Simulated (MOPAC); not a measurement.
# CH3BGaN (SMILES N#C[BH][GaH2]), step by step

Wanted: a geometry optimisation (singlet CH3BGaN, PM7), then a geometry optimisation (singlet CH3BGaN, PM7), then a calculation of the kind “saddle” (singlet CH3BGaN, PM7), then a saddle-point search (singlet CH3BGaN, PM7), then vibrational wavenumbers (singlet CH3BGaN, PM7), then the intrinsic reaction coordinate (singlet CH3BGaN, PM7) of CH3BGaN. 

The results are computed with MOPAC 23.2.5.

9 further runs of the same task are left out: 4 that didn't finish, 5 set aside as unsound or not needed.

## (1) The molecule

CH3BGaN: 7 atoms, total charge 0, spin state singlet. SMILES: `N#C[BH][GaH2]`. The shape comes from GFN2-xTB, which is rough for such elements, and wasn't checked as a minimum. The run starts from this shape.

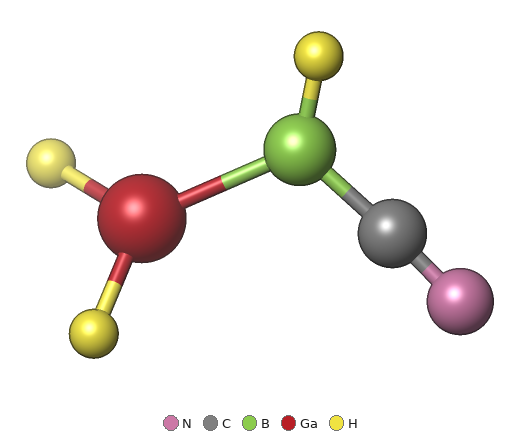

The structure, seen from a chosen angle (nitrogen pink, carbon grey, boron green, gallium red, hydrogen yellow).

## (2) A structure relaxation at PM7 (run 1)

File run.mop:

```
PM7 CYCLES=200 GNORM=0.2 AUX(PRECISION=6) THREADS=1
CH3BGaN

N      0.394560 +1    -2.119150 +1     1.722110 +1
C      0.644910 +1    -1.321380 +1     0.926900 +1
B      0.900210 +1    -0.254510 +1    -0.094950 +1
Ga    -0.803360 +1     0.930600 +1    -0.532630 +1
H      1.964350 +1    -0.141980 +1    -0.567950 +1
H     -1.841370 +1     1.500610 +1     0.538040 +1
H     -1.259290 +1     1.405810 +1    -1.991510 +1
```

The run is started by

```console
$ mopac run.mop
```

run.out:

```text
MOPAC v23.2.5
PM7 CALCULATION RESULTS
[...]
 *  GNORM      - EXIT WHEN GRADIENT NORM DROPS BELOW 0.200
[...]
           Empirical Formula: C H3 N B Ga  =     7 atoms
      MOLECULAR POINT GROUP   :   C1
[...]
 CYCLE:     1 TIME:   0.004 TIME LEFT:  2.00D  GRAD.:   210.457 HEAT:  105.1917
[...]
 CYCLE:    58 TIME:   0.004 TIME LEFT:  2.00D  GRAD.:     0.109 HEAT:  82.87689
[...]
     SCF FIELD WAS ACHIEVED
[...]
          FINAL HEAT OF FORMATION =         82.87689 KCAL/MOL =     346.75689 KJ/MOL
          COSMO AREA              =        119.83 SQUARE ANGSTROMS
          COSMO VOLUME            =        103.11 CUBIC ANGSTROMS
          GRADIENT NORM           =          0.10875          =       0.04110 PER ATOM
          IONIZATION POTENTIAL    =          9.030548 EV
          HOMO LUMO ENERGIES (EV) =         -9.031 -1.152
          NO. OF FILLED LEVELS    =          9
          MOLECULAR WEIGHT        =        109.5864         POINT GROUP:  Cs
[...]
              NET ATOMIC CHARGES AND DIPOLE CONTRIBUTIONS
  ATOM NO.   TYPE          CHARGE      No. of ELECS.   s-Pop       p-Pop
    1          N          -0.270937        5.2709     1.82800     3.44294
    2          C          -0.025476        4.0255     1.19731     2.82816
    3          B          -0.081697        3.0817     0.75069     2.33101
    4         Ga           0.264596        2.7354     1.23330     1.50210
    5          H           0.029274        0.9707     0.97073
    6          H           0.042162        0.9578     0.95784
    7          H           0.042078        0.9579     0.95792
 DIPOLE           X         Y         Z       TOTAL
 POINT-CHG.    -2.492     5.270    -3.428     6.763
 HYBRID         0.603    -0.715     0.432     1.030
 SUM           -1.890     4.554    -2.997     5.770
[...]
 * JOB ENDED NORMALLY *
[...]
```

Wall time 0.14 s (1 thread of Arm Neoverse V2, shared host).

The path in brief:

| step | energy from the first frame kept (eV) | largest force (eV/Å) |
| --- | --- | --- |
| 0 | 0.0000 | 7.1663 |
| 3 | -0.8016 | 0.9695 |
| 6 | -0.8879 | 0.4234 |
| 9 | -0.9207 | 0.2540 |
| 12 | -0.9387 | 0.0877 |
| 15 | -0.9407 | 0.0760 |
| 18 | -0.9425 | 0.0664 |
| 21 | -0.9439 | 0.0566 |
| 24 | -0.9466 | 0.0458 |
| 27 | -0.9484 | 0.1787 |
| 30 | -0.9507 | 0.1049 |
| 33 | -0.9515 | 0.0429 |
| 36 | -0.9556 | 0.4123 |
| 39 | -0.9605 | 0.0854 |
| 42 | -0.9641 | 0.0764 |
| 45 | -0.9666 | 0.1367 |
| 48 | -0.9672 | 0.0338 |
| 51 | -0.9674 | 0.0438 |
| 54 | -0.9676 | 0.0159 |
| 57 | -0.9677 | 0.0026 |

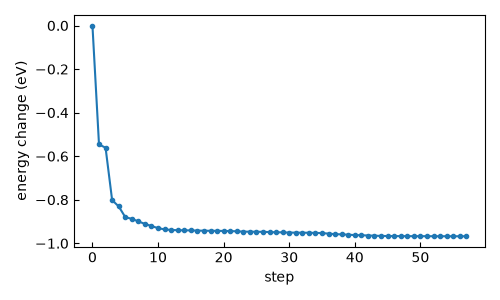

Energy along the run.

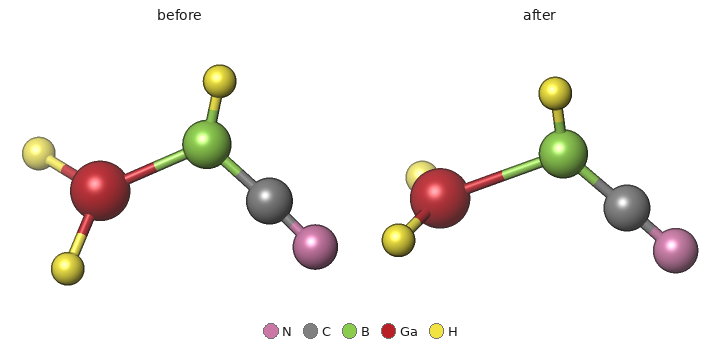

Before and after, at one scale.

After the run. Bond lengths: N1–C2 1.161 Å, C2–B3 1.497 Å, B3–Ga4 2.433 Å, B3–H5 1.163 Å, Ga4–H6 1.525 Å, Ga4–H7 1.525 Å. Angles: N1–C2–B3 179.2°, C2–B3–Ga4 115.5°, C2–B3–H5 137.3°, Ga4–B3–H5 107.2°, B3–Ga4–H6 112.5°, B3–Ga4–H7 112.6°, H6–Ga4–H7 134.9°.

## (3) Base: a geometry optimisation at PM7 (run 2)

File run.mop:

```
GNORM=0.2 CYCLES=200 PM7 AUX(PRECISION=6) THREADS=1
CH3BGaN, PM7

N      0.394560 1    -2.119150 1     1.722110 1
C      0.644910 1    -1.321380 1     0.926900 1
B      0.900210 1    -0.254510 1    -0.094950 1
Ga    -0.803360 1     0.930600 1    -0.532630 1
H      1.964350 1    -0.141980 1    -0.567950 1
H     -1.841370 1     1.500610 1     0.538040 1
H      1.492852 1    -0.551972 1    -0.917490 1
```

The run is started by

```console
$ mopac run.mop
```

run.out:

```text
MOPAC v23.2.5
PM7 CALCULATION RESULTS
[...]
 *  GNORM      - EXIT WHEN GRADIENT NORM DROPS BELOW 0.200
[...]
           Empirical Formula: C H3 N B Ga  =     7 atoms
      MOLECULAR POINT GROUP   :   C1
[...]
 CYCLE:     1 TIME:   0.004 TIME LEFT:  2.00D  GRAD.:   413.572 HEAT:  120.2055
[...]
 CYCLE:    46 TIME:   0.000 TIME LEFT:  2.00D  GRAD.:     0.111 HEAT:  50.46523
[...]
     SCF FIELD WAS ACHIEVED
[...]
          FINAL HEAT OF FORMATION =         50.46523 KCAL/MOL =     211.14653 KJ/MOL
          COSMO AREA              =        119.43 SQUARE ANGSTROMS
          COSMO VOLUME            =        102.88 CUBIC ANGSTROMS
          GRADIENT NORM           =          0.11143          =       0.04212 PER ATOM
          IONIZATION POTENTIAL    =          9.092501 EV
          HOMO LUMO ENERGIES (EV) =         -9.093 -0.332
          NO. OF FILLED LEVELS    =          9
          MOLECULAR WEIGHT        =        109.5864         POINT GROUP:  Cs
[...]
              NET ATOMIC CHARGES AND DIPOLE CONTRIBUTIONS
  ATOM NO.   TYPE          CHARGE      No. of ELECS.   s-Pop       p-Pop
    1          N          -0.386862        5.3869     1.82937     3.55749
    2          C           0.096462        3.9035     1.18737     2.71617
    3          B          -0.584472        3.5845     0.39631     3.18816
    4         Ga           0.450223        2.5498     1.48057     1.06921
    5          H           0.192532        0.8075     0.80747
    6          H           0.039664        0.9603     0.96034
    7          H           0.192453        0.8075     0.80755
 DIPOLE           X         Y         Z       TOTAL
 POINT-CHG.    -1.798     6.341    -4.926     8.228
 HYBRID        -1.094     1.283    -0.540     1.771
 SUM           -2.892     7.624    -5.466     9.817
[...]
 * JOB ENDED NORMALLY *
[...]
```

Run time: 0.12 s. Hardware: 1 thread of Arm Neoverse V2, shared host.

Step by step:

| step | energy from the first frame kept (eV) | largest force (eV/Å) |
| --- | --- | --- |
| 0 | 0.0000 | 11.5875 |
| 2 | -1.7240 | 10.4489 |
| 4 | -2.2451 | 3.2614 |
| 6 | -2.4821 | 1.4900 |
| 8 | -2.7945 | 2.8441 |
| 10 | -2.9699 | 0.5870 |
| 12 | -3.0056 | 0.4888 |
| 14 | -3.0114 | 0.2305 |
| 16 | -3.0175 | 0.2499 |
| 18 | -3.0192 | 0.0851 |
| 20 | -3.0205 | 0.0550 |
| 22 | -3.0215 | 0.0508 |
| 24 | -3.0226 | 0.0727 |
| 26 | -3.0231 | 0.0430 |
| 28 | -3.0236 | 0.0222 |
| 30 | -3.0238 | 0.0168 |
| 32 | -3.0239 | 0.0126 |
| 34 | -3.0240 | 0.0233 |
| 36 | -3.0238 | 0.0672 |
| 38 | -3.0241 | 0.0187 |
| 40 | -3.0242 | 0.0081 |
| 42 | -3.0242 | 0.0114 |
| 44 | -3.0242 | 0.0297 |
| 45 | -3.0242 | 0.0029 |

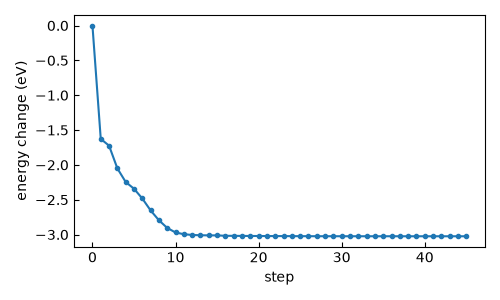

Energy along the run.

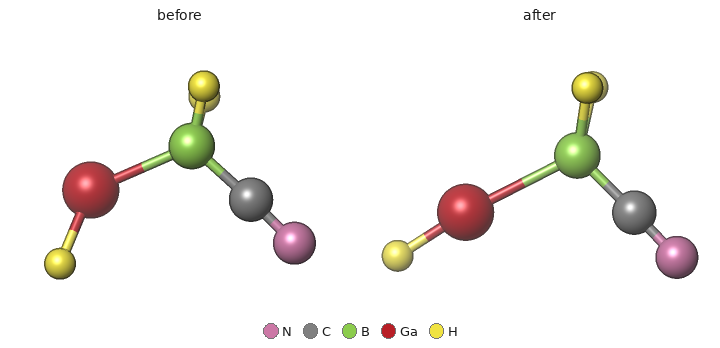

Before and after, at one scale.

After the run. Bond lengths: N1–C2 1.161 Å, C2–B3 1.518 Å, B3–Ga4 2.365 Å, B3–H5 1.367 Å, Ga4–H6 1.524 Å, B3–H7 1.367 Å. Angles: N1–C2–B3 178.7°, C2–B3–Ga4 108.2°, C2–B3–H5 122.3°, C2–B3–H7 122.3°, Ga4–B3–H5 125.2°, Ga4–B3–H7 125.2°, B3–Ga4–H6 174.4°, H5–B3–H7 37.1°.

## (4) A calculation of the kind “saddle” at PM7 (run 3)

File job.mop:

```
PM7 BAR=0.03 SADDLE XYZ AUX(PRECISION=9) THREADS=1


N      0.432066    -2.353889     1.635566
C      0.690626    -1.438119     0.970637
B      1.003073    -0.251262     0.112954
Ga    -0.919141     1.054530    -0.608864
H      1.950505     0.258064    -0.328506
H     -1.282924     2.155359     0.381876
H     -1.475333     0.587600    -1.949918

N      0.448360    -2.152546     1.792220
C      0.684512    -1.408736     0.932883
B      0.962863    -0.419743    -0.184527
Ga    -0.906584     1.015618    -0.383854
H      2.231850    -0.124870    -0.599691
H     -2.172966     1.862606    -0.400547
H      1.873109    -0.671073    -1.173325
```

The run is started by

```console
$ mopac job.mop
```

job.out:

```text
MOPAC v23.2.5
PM7 CALCULATION RESULTS
[...]
           Empirical Formula: C H3 N B Ga  =     7 atoms
      MOLECULAR POINT GROUP   :   Cs
[...]
 GRADIENT NORM       0.110843
[...]
 GRADIENT NORM       2.842996
[...]
 GRADIENT NORM       6.849260
[...]
     SCF FIELD WAS ACHIEVED
[...]
          FINAL HEAT OF FORMATION =        104.26159 KCAL/MOL =     436.23051 KJ/MOL
          COSMO AREA              =        118.09 SQUARE ANGSTROMS
          COSMO VOLUME            =        102.10 CUBIC ANGSTROMS
          GRADIENT NORM           =          3.03236          =       1.14612 PER ATOM
          IONIZATION POTENTIAL    =          8.493971 EV
          HOMO LUMO ENERGIES (EV) =         -8.494 -1.928
          NO. OF FILLED LEVELS    =          9
          MOLECULAR WEIGHT        =        109.5864         POINT GROUP:  C1
[...]
              NET ATOMIC CHARGES AND DIPOLE CONTRIBUTIONS
  ATOM NO.   TYPE          CHARGE      No. of ELECS.   s-Pop       p-Pop
    1          N          -0.349184        5.3492     1.82915     3.52003
    2          C           0.047211        3.9528     1.19176     2.76103
    3          B          -0.459547        3.4595     0.52215     2.93739
    4         Ga           0.507720        2.4923     1.24887     1.24341
    5          H           0.074688        0.9253     0.92531
    6          H           0.102145        0.8979     0.89786
    7          H           0.076968        0.9230     0.92303
 DIPOLE           X         Y         Z       TOTAL
 POINT-CHG.    -4.510     7.411    -6.274    10.706
 HYBRID         0.094    -0.718    -0.974     1.214
 SUM           -4.417     6.693    -7.248    10.809
[...]
 * JOB ENDED NORMALLY *
[...]
```

It took 0.89 s on 1 thread of Arm Neoverse V2, shared host.

## (5) Base: a saddle-point search at PM7 (run 4)

File run.mop:

```
PM7 TS GNORM=0.1 CYCLES=150 AUX(PRECISION=9) THREADS=1
PM7 ts

N 0.460065 1 -2.457184 1 1.749649 1
C 0.804690 1 -1.601896 1 1.043253 1
B 1.238158 1 -0.509590 1 0.113987 1
Ga -0.540191 1 0.728007 1 -0.969967 1
H 2.212727 1 0.122159 1 0.329567 1
H -1.671102 1 1.734784 1 -1.014660 1
H 0.420445 1 -0.385580 1 -1.568152 1
```

The run is started by

```console
$ mopac run.mop
```

run.out:

```text
MOPAC v23.2.5
PM7 CALCULATION RESULTS
[...]
 *  GNORM      - EXIT WHEN GRADIENT NORM DROPS BELOW 0.100
[...]
           Empirical Formula: C H3 N B Ga  =     7 atoms
      MOLECULAR POINT GROUP   :   C1
[...]
 CYCLE:     1 TIME:   0.027 TIME LEFT:  2.00D  GRAD.:     5.672 HEAT:  104.2791
[...]
 CYCLE:     7 TIME:   0.000 TIME LEFT:  2.00D  GRAD.:     0.057 HEAT:  104.3181
[...]
     SCF FIELD WAS ACHIEVED
[...]
          FINAL HEAT OF FORMATION =        104.31810 KCAL/MOL =     436.46692 KJ/MOL
          COSMO AREA              =        118.25 SQUARE ANGSTROMS
          COSMO VOLUME            =        101.87 CUBIC ANGSTROMS
          GRADIENT NORM           =          0.05719          =       0.02162 PER ATOM
          IONIZATION POTENTIAL    =          8.527294 EV
          HOMO LUMO ENERGIES (EV) =         -8.527 -2.030
          NO. OF FILLED LEVELS    =          9
          MOLECULAR WEIGHT        =        109.5864         POINT GROUP:  C1
[...]
              NET ATOMIC CHARGES AND DIPOLE CONTRIBUTIONS
  ATOM NO.   TYPE          CHARGE      No. of ELECS.   s-Pop       p-Pop
    1          N          -0.362183        5.3622     1.82925     3.53293
    2          C           0.064058        3.9359     1.18922     2.74672
    3          B          -0.534014        3.5340     0.48441     3.04961
    4         Ga           0.550348        2.4497     1.25538     1.19427
    5          H           0.090431        0.9096     0.90957
    6          H           0.106241        0.8938     0.89376
    7          H           0.085120        0.9149     0.91488
 DIPOLE           X         Y         Z       TOTAL
 POINT-CHG.    -4.856     7.907    -6.577    11.374
 HYBRID         0.001    -0.588    -1.105     1.252
 SUM           -4.854     7.319    -7.682    11.668
[...]
 * JOB ENDED NORMALLY *
[...]
```

Run time: 0.06 s. Hardware: 1 thread of Arm Neoverse V2, shared host.

The path in brief:

| step | energy from the first frame kept (eV) | largest force (eV/Å) |
| --- | --- | --- |
| 0 | 0.0000 | 0.1647 |
| 1 | 0.0025 | 0.0738 |
| 2 | 0.0018 | 0.0488 |
| 3 | 0.0017 | 0.0161 |
| 4 | 0.0017 | 0.0050 |
| 5 | 0.0017 | 0.0125 |
| 6 | 0.0017 | 0.0014 |

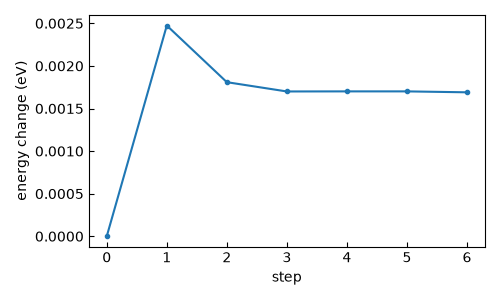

Energy along the run.

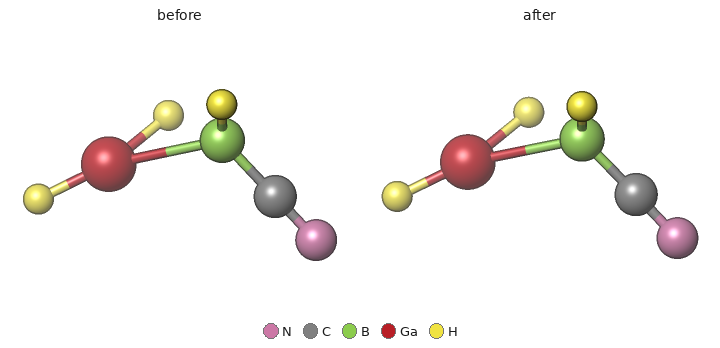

Before and after, at one scale.

After the run. Bond lengths: N1–C2 1.162 Å, C2–B3 1.501 Å, B3–Ga4 2.415 Å, B3–H5 1.190 Å, Ga4–H6 1.516 Å, Ga4–H7 1.600 Å. Angles: N1–C2–B3 179.2°, C2–B3–Ga4 118.1°, C2–B3–H5 116.6°, Ga4–B3–H5 114.0°, B3–Ga4–H6 154.8°, B3–Ga4–H7 48.4°, H6–Ga4–H7 156.8°.

## (6) Base: the harmonic vibrations at PM7 (run 5)

File input.mop:

```
PM7 FORCE AUX(PRECISION=9) THREADS=1
CH3BGaN, PM7

N      0.487912 1    -2.460759 1     1.777142 1
C      0.811026 1    -1.621514 1     1.041984 1
B      1.208397 1    -0.532157 1     0.088721 1
Ga    -0.543757 1     0.741876 1    -0.979513 1
H      2.164354 1     0.112411 1     0.385237 1
H     -1.664448 1     1.761702 1    -1.025486 1
H      0.463613 1    -0.363159 1    -1.548964 1
```

The run is started by

```console
$ mopac input.mop
```

input.out:

```text
MOPAC v23.2.5
PM7 CALCULATION RESULTS
[...]
           Empirical Formula: C H3 N B Ga  =     7 atoms
      MOLECULAR POINT GROUP   :   C1
[...]
 DIPOLE           X         Y         Z       TOTAL
 POINT-CHG.     8.526     7.530    -0.003    11.375
 HYBRID         0.275     0.035    -1.221     1.252
 SUM            8.800     7.565    -1.224    11.669
          GRADIENT NORM =   0.10163
[...]
         ENERGY IS NOT MEANINGFULL. ZERO POINT ENERGY PRINTED
[...]
 FREQUENCY          -774.06         Ga4 -- H 7        -870.8% (-58.3%)      8.8%
[...]
 FREQUENCY            86.87         C 2 -- B 3         +54.2% (719.6%)      0.2%
[...]
 FREQUENCY          2081.23         Ga4 -- H 7         +99.4% ( 98.8%)     97.2%
[...]
 FREQUENCY          2377.63         N 1 -- C 2         +73.0% ( 99.5%)    100.0%
[...]
 FREQUENCY          2543.67         Ga4 -- H 6         +99.6% ( 99.8%)    100.0%
[...]
 FREQUENCY          2586.52         B 3 -- H 5         +97.8% ( 99.7%)     99.6%
[...]
           FORCE CONSTANT IN CARTESIAN COORDINATES (Millidynes/A)
    ATOM   CHEMICAL       X               Y               Z
   NUMBER   SYMBOL  FORCE CONSTANT  FORCE CONSTANT  FORCE CONSTANT
      1       N       20.867121        0.305658        0.293661
      2       C       24.091053        1.196377        1.067150
      3       B        5.611144        2.531650        1.577166
      4      Ga        1.028870        5.429571        1.937263
      5       H        1.069972        1.756759        1.188778
      6       H        0.442030        2.897435        0.670701
      7       H        0.066110        0.773835        1.639614
[...]
 * JOB ENDED NORMALLY *
[...]
```

Run time: 0.12 s. Hardware: 1 thread of Arm Neoverse V2, shared host.

## (7) Base: a reaction path at PM7 (path step 0.1 angstrom) (run 6)

File job.mop:

```
PM7 CYCLES=60 IRC=1* X-PRIORITY=0.1 AUX(PRECISION=9) THREADS=1
CH3BGaN charge 0

N      0.487912 +1    -2.460759 +1     1.777142 +1
C      0.811026 +1    -1.621514 +1     1.041984 +1
B      1.208397 +1    -0.532157 +1     0.088721 +1
Ga    -0.543757 +1     0.741876 +1    -0.979513 +1
H      2.164354 +1     0.112411 +1     0.385237 +1
H     -1.664448 +1     1.761702 +1    -1.025486 +1
H      0.463613 +1    -0.363159 +1    -1.548964 +1
```

The run is started by

```console
$ mopac job.mop
```

job.out:

```text
MOPAC v23.2.5
PM7 CALCULATION RESULTS
[...]
          CARTESIAN COORDINATES
    NO.       ATOM           X           Y           Z
     1         N          0.4879     -2.4608      1.7771
     2         C          0.8110     -1.6215      1.0420
     3         B          1.2084     -0.5322      0.0887
     4        Ga         -0.5438      0.7419     -0.9795
     5         H          2.1644      0.1124      0.3852
     6         H         -1.6644      1.7617     -1.0255
     7         H          0.4636     -0.3632     -1.5490
           Empirical Formula: C H3 N B Ga  =     7 atoms
      MOLECULAR POINT GROUP   :   C1
[...]
 DIPOLE           X         Y         Z       TOTAL
 POINT-CHG.     8.526     7.529    -0.003    11.375
 HYBRID         0.275     0.036    -1.221     1.252
 SUM            8.801     7.566    -1.224    11.670
          GRADIENT NORM =   0.12750
[...]
     POINT   POTENTIAL  +  ENERGY LOST   =   TOTAL      ERROR    REF%   MOVEMENT
       1     104.31810      0.00000        104.31810   0.00000     1   %  0.0000
[...]
     POINT   POTENTIAL  +  ENERGY LOST   =   TOTAL      ERROR    REF%   MOVEMENT
       1     104.31805      0.00000        104.31805   0.00000     1   %  0.0000
[...]
 * JOB ENDED NORMALLY *
[...]
```

It took 2 s on 1 thread of Arm Neoverse V2, shared host.

The path in brief:

```csv
step,energy from the first frame kept (eV)
0,0.0000
3,0.0029
6,0.0174
9,0.0474
12,0.0940
15,0.1581
18,0.2404
21,0.3423
24,0.4667
27,0.6107
30,0.7638
33,0.8847
36,0.9291
39,0.8838
42,0.7248
45,0.4143
48,0.0434
51,-0.2706
54,-0.5030
57,-0.6630
60,-0.7647
63,-0.8191
66,-0.8403
69,-0.8514
72,-0.8580
74,-0.8599
```

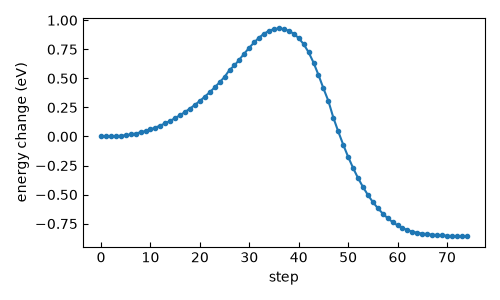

Energy along the run.

## (8) Summary of results

| quantity | value |
| --- | --- |
| run 1, PM7: dipole moment | 5.77 D |
| run 1, PM7: HOMO energy | -9.03 eV |
| run 1, PM7: LUMO energy | -1.15 eV |
| run 1, PM7: HOMO–LUMO gap | 7.88 eV |
| run 1, PM7: heat of formation | 82.9 kcal/mol |
| base, run 2: dipole moment | 9.82 D |
| base, run 2: HOMO energy | -9.09 eV |
| base, run 2: LUMO energy | -0.33 eV |
| base, run 2: HOMO–LUMO gap | 8.76 eV |
| base, run 2: heat of formation | 50.5 kcal/mol |
| run 3, PM7: dipole moment | 10.81 D |
| run 3, PM7: HOMO energy | -8.49 eV |
| run 3, PM7: LUMO energy | -1.93 eV |
| run 3, PM7: HOMO–LUMO gap | 6.57 eV |
| run 3, PM7: heat of formation | 104.3 kcal/mol |
| run 3, PM7: largest force on an atom | 0.093 eV/Å |
| base, run 4: dipole moment | 11.67 D |
| base, run 4: HOMO energy | -8.53 eV |
| base, run 4: LUMO energy | -2.03 eV |
| base, run 4: HOMO–LUMO gap | 6.50 eV |
| base, run 4: heat of formation | 104.3 kcal/mol |
| base, run 5: heat of formation | 104.3 kcal/mol |
| base, run 5: lowest harmonic wavenumber | 774i cm⁻¹ (imaginary) |
| base, run 5: highest harmonic wavenumber | 2587 cm⁻¹ |
| base, run 6: heat of formation | 104.3 kcal/mol |

The optimisation (run 1, PM7) took 57 steps and changed the energy by -0.968 eV. The optimisation (base, run 2) took 45 steps and changed the energy by -3.024 eV. 1 mode is imaginary (lowest 774i cm⁻¹): a first-order saddle point.
